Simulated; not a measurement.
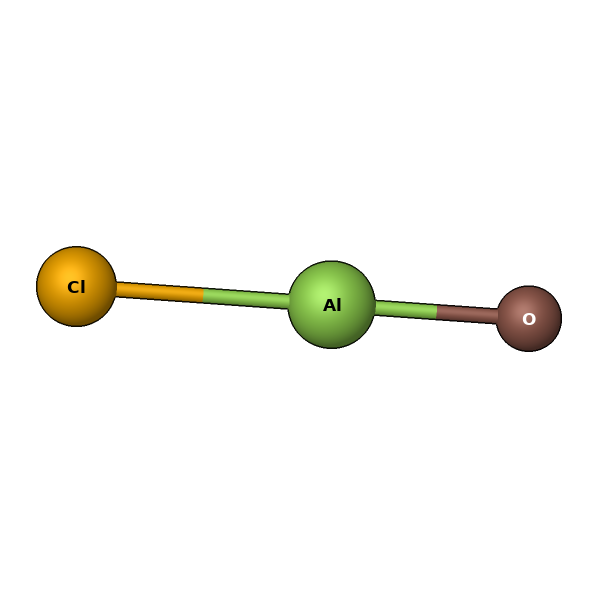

Source: calculation with the program.

What does the picture show?

Formula AlClO. The point group is C∞v. All atoms lie on one line. Coordination: 1 Al linear.

Run time: the PBE0-D4/def2-TZVP relaxation behind this (3 atoms in its input) needed 4.1 s of wall time on 4 threads of Arm Neoverse V2. The host was shared, and the program was a development build.
